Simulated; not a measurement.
# Tl2S (model cell, started as cuprite): phonon inputs changed

Aim: a phonon run on Tl2S (model cell, started as cuprite) at the usual settings, then tests of other inputs against it.

Main program and level: unnamed code; DFT PBEsol, scalar-relativistic, plane waves, PAW.

The structure was built from a prototype and need not be the compound's stable phase.

**1. The structure**

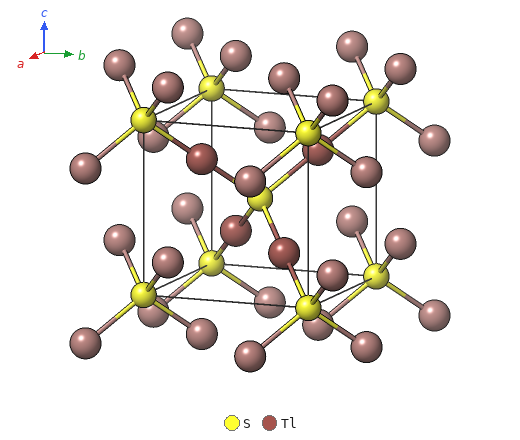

The cell as given, slightly off an axis (sulfur yellow, thallium brown). Some periodic images of atoms are drawn too.

**2. Linear response at the zone centre**

The cell comes from relaxations at this level that are not shown. The zone centre comes first: it holds the modes that light can see, as far as symmetry allows. No field response is asked, since the mesh shows no gap.

input.yaml

```yaml
crystal:
  lattice:
    - [6.6368285313, 0.0, 0.0]
    - [0.0, 6.6368285313, 0.0]
    - [0.0, 0.0, 6.6368285313]
  atoms:
    - { symbol: S, position: [0.0, 0.0, 0.0] }
    - { symbol: S, position: [0.5, 0.5, 0.5] }
    - { symbol: Tl, position: [0.25, 0.25, 0.25] }
    - { symbol: Tl, position: [0.75, 0.75, 0.25] }
    - { symbol: Tl, position: [0.75, 0.25, 0.75] }
    - { symbol: Tl, position: [0.25, 0.75, 0.75] }
kpoints:
  mp_grid: { grid: [6, 6, 6] }
hamiltonian:
  xc: pbesol
scf:
  occupations: { method: methfessel_paxton, width: 0.2 }
output:
  eigenvalues: true
phonons:
  method: dfpt
```

Started as:

```console
dft run input.yaml --threads 8 --pin off --max-ram 14336MiB --backend cpu --events-out ev --progress --plain --runs-dir out
```

Numbers of over 12 decimals in the logs are rounded to 6 here.

Output:

```text
Engine: dft, aarch64-unknown-linux-gnu
Pseudopotentials: kind: paw
Pseudopotential: S, paw, valence charge 6, recommended cutoff 420 eV (normal), S.paw
Pseudopotential: Tl, paw, valence charge 13, recommended cutoff 420 eV (normal), Tl.paw
Functional definition: PBEsol
  exchange = pbesol_x
  correlation = pbesol_c
Crystal: 6 atoms, lattice volume = 292.336 Å³
Basis set: ecut = 420 eV, 5695 PW (Γ), exchange–correlation on 96×96×96 points (8 copies of the dense FFT grid, shifted against one another)
Bands: 39, of which v1, the nominal top of the filled ones, is band 32 counted from 1 (31 counted from 0)
Symmetry: 48 space group operations
k-points: 68 of 216 (irreducible under 2 space group operations, time reversal used)
Non-local potential: S, projectors of the file, l = 0: 2, l = 1: 2, l = 2: 2
Non-local potential: Tl, projectors of the file, l = 0: 2, l = 1: 2, l = 2: 2, l = 3: 1
PAW form: soft (Blöchl's): semilocal exchange-correlation on the pseudo side does not see the compensation charge
PAW frozen core: S, regenerated for the run's functional, and the local potential with it (the file was generated under x = pbe(κ = 0.804, μ = 0.219515), c = pbe(β = 0.066725))
PAW frozen core: Tl, regenerated for the run's functional, and the local potential with it (the file was generated under x = pbe(κ = 0.804, μ = 0.219515), c = pbe(β = 0.066725))
PAW one-centre angular grid: S, 110 points (default); XC on 64 Gauss nodes
PAW one-centre angular grid: Tl, 590 points (default); XC on 64 Gauss nodes
Initial density: superposition of atomic densities (neutral atoms: chi_scale 0, normalization atom), corrected by the library's trained network
Initial wavefunctions: pseudopotential atomic-orbital guess
Functional: x = pbesol(κ = 0.804, μ = 0.123457), c = pbesol(β = 0.046)
SCF iter   1: F=—  HF=-46950.588861 eV  |F-HF|=—  |Δ(HF+E_count)|=         —  Δρ=2.81e-3  dr2=4.33e-2  ethr=1.77e-3  ⟨swp⟩=6.3  Hψ=9936  notcnv=0
preconditioner: auto → LDOS  [metal: Δε(μ)=0.003 eV  Ē_g=10.626 eV  σ=0.200 eV  W_gap=0.01  n_scr=56 (ndim 8)  ℏωp=17.4 eV  f_vac=0.166  D(μ)=2.13/eV (n_scr^D=6)  β→1.0]
SCF iter   2: F=—  HF=-46950.612891 eV  |F-HF|=—  |Δ(HF+E_count)|=   2.40e-2  S|Δr|=    0.00e0  Δρ=9.04e-4  dr2=4.50e-3  ethr=6.76e-5  ⟨swp⟩=2.3  Hψ=4681  notcnv=0
SCF iter   3: F=—  HF=-46950.613227 eV  |F-HF|=—  |Δ(HF+E_count)|=   3.36e-4  S|Δr|=    0.00e0  Δρ=3.23e-4  dr2=7.57e-4  ethr=7.03e-6  ⟨swp⟩=2.3  Hψ=4715  notcnv=0
SCF iter   4: F=—  HF=-46950.613275 eV  |F-HF|=—  |Δ(HF+E_count)|=   4.83e-5  S|Δr|=    0.00e0  Δρ=1.40e-4  dr2=1.08e-4  ethr=1.18e-6  ⟨swp⟩=2.0  Hψ=2993  notcnv=0
SCF iter   5: F=—  HF=-46950.613278 eV  |F-HF|=—  |Δ(HF+E_count)|=   2.42e-6  S|Δr|=    0.00e0  Δρ=2.99e-5  dr2=7.38e-6  ethr=1.69e-7  ⟨swp⟩=2.0  Hψ=3119  notcnv=0
SCF iter   6: F=—  HF=-46950.613284 eV  |F-HF|=—  |Δ(HF+E_count)|=   6.05e-6  S|Δr|=    0.00e0  Δρ=5.97e-6  dr2=1.89e-7  ethr=1.15e-8  ⟨swp⟩=2.0  Hψ=3244  notcnv=0
SCF iter   7: F=—  HF=-46950.613227 eV  |F-HF|=—  |Δ(HF+E_count)|=   5.65e-5  S|Δr|=    0.00e0  Δρ=7.28e-7  dr2=3.21e-9  ethr=2.95e-10  ⟨swp⟩=3.0  Hψ=4834  notcnv=0
SCF iter   8: F=—  HF=-46950.613227 eV  |F-HF|=—  |Δ(HF+E_count)|=   2.80e-9  S|Δr|=    0.00e0  Δρ=2.11e-7  dr2=1.47e-10  ethr=5.01e-12  ⟨swp⟩=2.0  Hψ=4752  notcnv=0
SCF iter   9: F=-46950.613227 eV  HF=-46950.613227 eV  |F-HF|=0.00e0  |Δ(HF+E_count)|=  7.28e-11  S|Δr|=    0.00e0  Δρ=2.56e-8  dr2=1.42e-12  ethr=1.00e-12  ⟨swp⟩=11.1  Hψ=13457  notcnv=0
SCF 1 converged in 9 iterations: F = -46950.613227 eV  dr2 = 1.42e-12
  greatest PAW one-centre occupation: 0.966 electrons in one spin orbital (limit 2), on the Tl atom at site 2 (counted from 0), in its partial waves of l = 2
DFPT response loops at Γ: preconditioner auto → none (partly filled bands, converged f_vac=0.221); β = 0.50; Broyden in place of MSR1
SCF converged after 9 iterations
Stability not checked: this state was not tested for a lower state beside it, because cold or Methfessel-Paxton smearing, or corrected tetrahedra, fill the levels in a way that the test cannot read (fill_not_monotonic; see scf.lower_state_search)
Free energy (F): -46950.613227 eV
Harris-Foulkes:  -46950.613227 eV  (|F-HF|=0.00e0)
Internal energy: -46950.640687 eV  (E = F + TS)
E sigma→0 (E₀):  -46950.620092 eV
Entropy (-TS):   0.027460 eV (4.577 meV/atom)
Fermi energy:    3.013351 eV
Step filling:    the computed levels leave a gap of 0.0000 eV = 0.0 smearing widths at the electron count; against every level under it full and every level over it empty, smearing changes F+E_penalty+E_count by +10.211 meV and its σ→0 estimate by +3.346 meV
--- Per-component energies (eV) ---
  E_band       = -360.973591
  E_kinetic    = 1536.953783
  E_local      = -5739.376165  (includes V_loc(G=0)·N_el)
  E_nonlocal   = 1337.057031
  E_hartree    = 2167.692925
  E_xc         = -1103.921849
  E_vxc        = -737.452712  (∫ρ·V_xc dr)
  E_paw        = -41231.360589  (= ΣΔE_a)
  E_vpaw       = -1093.541555  (= ΣTr[D̂ρ^β])
  E_aug_tail   = 0.000135  (compensation charges beyond the density's cutoff)
  E_ewald      = -3917.962918
  E_core_change = 0.276959  (= ΣΔE_core)
  E_smearing   = 0.027460  (= −TS)
  E_closure    = 0.000000  (closes the sum)
  Σ components = -46950.613227   (vs F -46950.613227, Δ=0.00e0)
--- Band table (eV; the first three rows and the last of 68) ---
  k-point 0: bands = [... 28 lower, 0.6679, 2.9893, 2.9893, 3.0154, 3.0154, 3.0154, 5.3800, 5.3800, ... 3 higher]
  k-point 1: bands = [... 28 lower, 0.8512, 2.8161, 2.9465, 2.9465, 3.0879, 3.2175, 5.0637, 5.4111, ... 3 higher]
  k-point 2: bands = [... 28 lower, 1.3077, 2.4212, 2.8283, 2.8283, 3.3787, 3.6938, 4.4435, 5.2376, ... 3 higher]
  k-point 67: bands = [... 28 lower, 0.3466, 3.0208, 3.0208, 3.0208, 3.7460, 3.7460, 3.7460, 5.6985, ... 3 higher]
--- Phonons (Γ-DFPT): 2 representative perturbations + reference, on 68 of 216 k-points (Σ response iterations 6) ---
  k mesh reduced under 2 symmetry operations, with k and −k counted as one. Each operation leaves every solved perturbation unchanged. A smaller set is not used because it would not reduce the number of displacements times k-points to solve
  ASR residual: 7.120e-5 → 0.000e0 eV/Å²; symmetrization residual: 7.527e-6 eV/Å²
  ASR residual per site (eV/Å²): 1.55e-5 1.55e-5 7.12e-5 7.12e-5 7.12e-5 7.12e-5
  Γ frequencies (cm⁻¹): -147.16 -147.16 -147.16 -44.43 -44.43 -44.43 -28.69 -28.69 0.00 0.00 0.00 14.36 14.36 14.36 82.34 82.34 82.34 82.66
  non-analytic LO–TO correction: not included (Born effective charges unavailable; polar crystals: no LO–TO splitting at Γ)
```

The job ended after 57 s (8 threads of Arm Neoverse N1, shared host; peak memory 2.8 GiB; 7.2 min of CPU time).

Reading the cycles: dr2 is the Hartree energy of the density residual (eV), the measure of convergence; HF is the Harris–Foulkes estimate of the energy, which meets the free energy F at convergence.

Numbers from this step:

| Quantity | Value |
| --- | --- |
| volume per atom | 48.72 Å³ |
| gap on the k-mesh | 0 eV |
| sum-rule residual before enforcement | 7.12e-5 eV/Å² |
| point group | m-3m |
| highest optical mode at the zone centre (no LO-TO term) | 82.66 cm⁻¹ |
| lowest optical zone-centre mode | -147.2 cm⁻¹ |

Patterns of degenerate modes are one choice out of their space. Modes at Γ, with each element's share of the kinetic energy (negative means imaginary):

```csv
mode,frequency (cm⁻¹),symmetry,S %,Tl %
1,-147.2,T1u,93,7
2,-147.2,T1u,93,7
3,-147.2,T1u,93,7
4,-44.4,T2u,0,100
5,-44.4,T2u,0,100
6,-44.4,T2u,0,100
7,-28.7,Eu,0,100
8,-28.7,Eu,0,100
9,0.0,acoustic,7,93
10,0.0,acoustic,7,93
11,0.0,acoustic,7,93
12,14.4,T1u,0,100
13,14.4,T1u,0,100
14,14.4,T1u,0,100
15,82.3,T2g,100,0
16,82.3,T2g,100,0
17,82.3,T2g,100,0
18,82.7,A2u,0,100
```

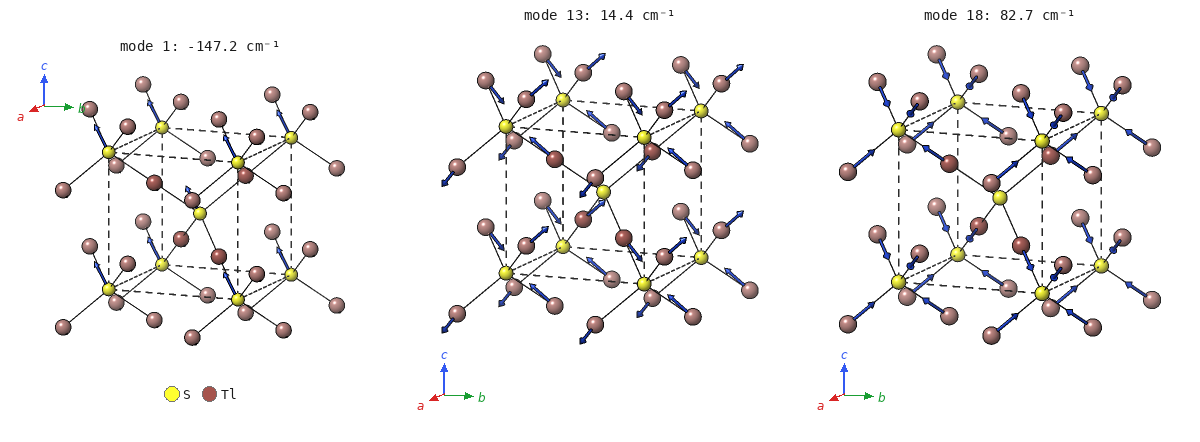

Displacement patterns of modes 1, 13 and 18 at Γ; arrows are exaggerated. Some periodic images of atoms are drawn too.

Before it was imposed, the acoustic sum rule was missed by 7.1e-5 eV/Å². Small misses are needed for a sound result but don't prove that mesh and cutoff are converged. The lowest optical mode is imaginary, 147.2i cm⁻¹, so the energy falls along it.

**3. Phonons on a q mesh**

Stability and thermal properties need the whole zone. Linear response on a 2×2×2 q mesh gives force constants as far as a supercell of that size would.

Edit input.yaml of step 2 so:

```diff
@@ -22 +22,8 @@
   method: dfpt
+  qmesh: [2, 2, 2]
+  temperatures: { t_max: 1000, t_step: 50 }
+  qpath:
+    path:
+      - [[0.0, 0.0, 0.0], [0.0, 0.5, 0.0], [0.5, 0.5, 0.0], [0.0, 0.0, 0.0], [0.5, 0.5, 0.5], [0.0, 0.5, 0.0]]
+      - [[0.5, 0.5, 0.5], [0.5, 0.5, 0.0]]
+    npoints: 10
```

Output:

```text
Warning: phonons: the dynamical matrix that this run interpolates holds no multipole term above the dipole-dipole one, and a site of this crystal is no centre of inversion, so its interpolated transverse optical and acoustic branches and sound speeds can stay off near Gamma, and the density of states and the thermodynamics with them. What a run solves at a wave vector of phonons.qpoints, Gamma apart, where the deck admits one, is free of this, and under fd what a larger phonons.supercell samples
[...]
Crystal: 6 atoms, lattice volume = 292.336 Å³
Basis set: ecut = 420 eV, 5695 PW (Γ), exchange–correlation on 96×96×96 points (8 copies of the dense FFT grid, shifted against one another)
Bands: 39, of which v1, the nominal top of the filled ones, is band 32 counted from 1 (31 counted from 0)
Symmetry: 48 space group operations
k-points: 20 of 216
[...]
SCF iter   1: F=—  HF=-46950.588735 eV  |F-HF|=—  |Δ(HF+E_count)|=         —  Δρ=2.81e-3  dr2=4.33e-2  ethr=1.77e-3  ⟨swp⟩=6.2  Hψ=2939  notcnv=0
[...]
SCF iter   9: F=-46950.613227 eV  HF=-46950.613227 eV  |F-HF|=2.91e-11  |Δ(HF+E_count)|=  6.55e-11  S|Δr|=    0.00e0  Δρ=2.51e-8  dr2=1.43e-12  ethr=1.00e-12  ⟨swp⟩=10.8  Hψ=3943  notcnv=0
SCF 1 converged in 9 iterations: F = -46950.613227 eV  dr2 = 1.43e-12
[...]
iter 1 solved again at ethr=2.74e-8 eV; its pass at ethr=3.10e-3 eV (dr2=1.75e-5 eV) is discarded
SCF iter   1: F=—  HF=-46950.613276 eV  |F-HF|=—  |Δ(HF+E_count)|=         —  Δρ=2.58e-7  dr2=1.56e-10  ethr=2.74e-8  ⟨swp⟩=3.7  Hψ=5425  notcnv=0
eigensolver tolerance schedule: the retry pair's looser diagonalisation over-reported the residual by 112447.07 of it (diagonalisation noise at 142.36 of the residual, at the tolerance the schedule requests for it); recorded, not acted on — ethr = c·dr2/N_el stays at c = 1.0e-1
[...]
SCF iter   2: F=—  HF=-46950.613227 eV  |F-HF|=—  |Δ(HF+E_count)|=   4.90e-5  S|Δr|=    0.00e0  Δρ=2.87e-7  dr2=1.97e-10  ethr=1.00e-12  ⟨swp⟩=3.1  Hψ=2075  notcnv=0
[...]
SCF iter   5: F=-46950.613227 eV  HF=-46950.613227 eV  |F-HF|=0.00e0  |Δ(HF+E_count)|=    0.00e0  S|Δr|=    0.00e0  Δρ=2.71e-8  dr2=2.04e-12  ethr=1.00e-12  ⟨swp⟩=1.6  Hψ=1726  notcnv=0
SCF 2 converged in 5 iterations: F = -46950.613227 eV  dr2 = 2.04e-12
phonons: the bands overlap, so this run is a metal and interpolates without the dipole-dipole term. If the crystal is really an insulator or semiconductor, its LO-TO splitting is missing
NSCF: frozen V_eff on 20 k-points
[...]
DFPT response loops at q = (0, 0, 0) (fractional): preconditioner auto → none (partly filled bands, converged f_vac=0.221); β = 0.50; Broyden in place of MSR1
[...]
SCF converged after 9 iterations
[...]
Free energy (F): -46950.613227 eV
[...]
Internal energy: -46950.640687 eV  (E = F + TS)
E sigma→0 (E₀):  -46950.620092 eV
Entropy (-TS):   0.027460 eV (4.577 meV/atom)
Fermi energy:    3.013351 eV
[...]
--- Band table (eV; the first three rows and the last of 20) ---
  k-point 0: bands = [... 28 lower, 0.6679, 2.9893, 2.9893, 3.0154, 3.0154, 3.0154, 5.3800, 5.3800, ... 3 higher]
  k-point 1: bands = [... 28 lower, 0.8512, 2.8161, 2.9465, 2.9465, 3.0879, 3.2175, 5.0637, 5.4111, ... 3 higher]
  k-point 2: bands = [... 28 lower, 1.3077, 2.4212, 2.8283, 2.8283, 3.3787, 3.6938, 4.4435, 5.2376, ... 3 higher]
  k-point 19: bands = [... 28 lower, 0.3466, 3.0208, 3.0208, 3.0208, 3.7460, 3.7460, 3.7460, 5.6985, ... 3 higher]
--- Phonons (Γ-DFPT): 2 representative perturbations + reference (Σ response iterations 6) ---
  ASR residual: 2.306e-5 → 0.000e0 eV/Å²; symmetrization residual: 3.442e-6 eV/Å²
  ASR residual per site (eV/Å²): 2.31e-5 2.31e-5 2.05e-5 2.05e-5 2.05e-5 2.05e-5
[...]
--- Phonons (arbitrary-q DFPT): 4 irreducible q on the 2×2×2 mesh ---
  q = [0.0000, 0.0000, 0.0000] (star 1, of the zone-centre solve; hermiticity 4.35e-6, symmetrization 1.53e-12): -147.16 -147.16 -147.16 -44.43 -44.43 -44.43 -28.69 -28.69 -0.00 -0.00 0.00 14.36 14.36 14.36 82.34 82.34 82.34 82.66
  q = [0.0000, 0.0000, -0.5000] (star 3, 4 solved perturbations in 284 linear systems a pass and spin channel, the states on 112 of 216 k-point pairs; hermiticity 1.44e-5, symmetrization 1.76e-11): -75.32 -75.32 -43.52 -43.52 -35.75 -35.75 -25.46 -25.46 -24.98 -24.98 16.51 16.51 56.36 56.36 97.21 97.21 127.04 127.04
[...]
sum rule: each row above includes the acoustic sum rule's correction from the zone centre's row sums; it moved no ω² by more than (0.44 cm⁻¹)²
  mesh force constants: q→R imaginary residual 3.11e-17; ASR residual 2.306e-5 → 0.000e0 eV/Å²; symmetrization residual 8.882e-16 eV/Å²
  interpolated dispersion: 62 rows × 18 modes
  density of states and harmonic sums: on the 10×10×10 q-mesh, interpolated from the force constants of a 2×2×2 supercell (no non-analytic term)
  largest difference from the sums on the solved wave vectors: F 9.09e-2 eV, S 1.07e-4 and C_V 2.05e-5 eV/K
  zero-point energy: 0.033140 eV/cell   skipped modes (ω ≤ 0): 567, of them read as no rigid motion or as one in doubt: 564 (1.006e1 modes/cell left out, lowest -147.16 cm⁻¹)   left out of the sums: 5.59e-1 of the cell's modes: C_V's classical limit lies that fraction below 3 k_B per atom; for a crystal, a wire or a layer, F and S can be off by more, and a phonons.interpolated_qmesh denser along its periods is the remedy for the sampling
```

The job ended after 4.4 min (8 threads; peak memory 3.3 GiB; 34 min of CPU time).

This step gave:

```
sum-rule residual before enforcement                    : 2.31e-5 eV/Å²
lowest frequency on the path                            : -147.2 cm⁻¹
highest frequency on the path or at a solved wavevector : 134.1 cm⁻¹
lowest mode on the q mesh (acoustic modes at Γ apart)   : -147.2 cm⁻¹
```

Frequencies (cm⁻¹) solved at each irreducible wavevector; negative means imaginary. Frequencies by wavevector, by row:

```
q in reciprocal lattice units  star  mode 1  mode 2  mode 3  mode 4  mode 16  mode 17  mode 18
                        0 0 0     1  -147.2  -147.2  -147.2   -44.4     82.3     82.3     82.7
                     0 0 -0.5     3   -75.3   -75.3   -43.5   -43.5     97.2      127      127
                  0 -0.5 -0.5     3   -86.4   -86.4   -42.4   -42.4     76.3    133.1    133.1
               -0.5 -0.5 -0.5     1  -129.5  -129.5  -129.5   -40.9    117.2    117.2    117.2
```

Symmetry leaves 4 wavevectors to solve. The lowest mode among them, the acoustic zeros apart, lies at Γ and is imaginary, 147.2i cm⁻¹, so the energy falls along it.

(Part 1 of 2 ends here.)

[Logs are printed without paths, hosts, clocks, repeated set-up lines and the standing remarks that a program may print on its own settings, such as how far it seeks lower states.]

[Hosts, paths, dates, database ids (printed as entryN), source tags and the programs' standing remarks are cut or masked in the printed files.]
